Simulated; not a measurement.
# 1T-ZrS₂ bilayer: electron bands

1T-ZrS₂ bilayer, with a = 3.641 Å in the plane. The plot shows bands taken from a PBE calculation by the program (a plane-wave cutoff of 420 eV and 18 × 18 × 1 k-points). Zero is the top of the valence band.

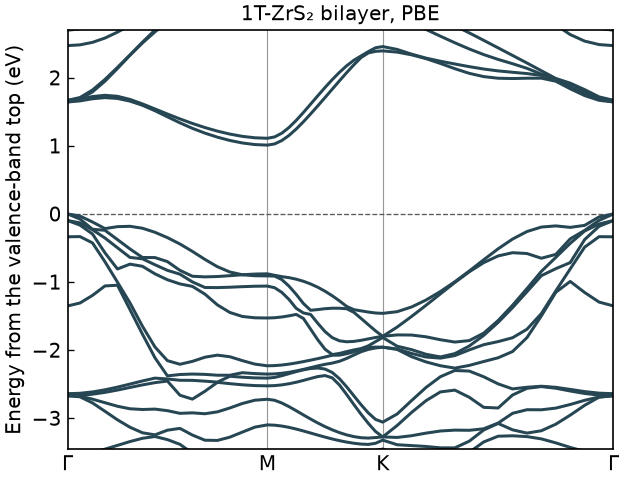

On the lines shown, the highest filled state is at Γ, the lowest empty one at M. The gap between them is 1.01 eV and indirect; the smallest vertical gap is 1.64 eV, at Γ. PBE as a rule gives too small a gap, so the measured one is probably larger.

| point | highest filled (eV) | lowest empty (eV) | difference (eV) |
| --- | --- | --- | --- |
| Γ | 0.00 | 1.64 | 1.64 |
| M | −0.88 | 1.01 | 1.89 |
| K | −1.46 | 2.39 | 3.86 |

Run time: 16 s on 4 threads of Arm Neoverse V1, shared host (SCF, bands and DOS, PBE-D3(BJ), ZrS2, 6 atoms, k-mesh 18×18×1, cutoff 420 eV).
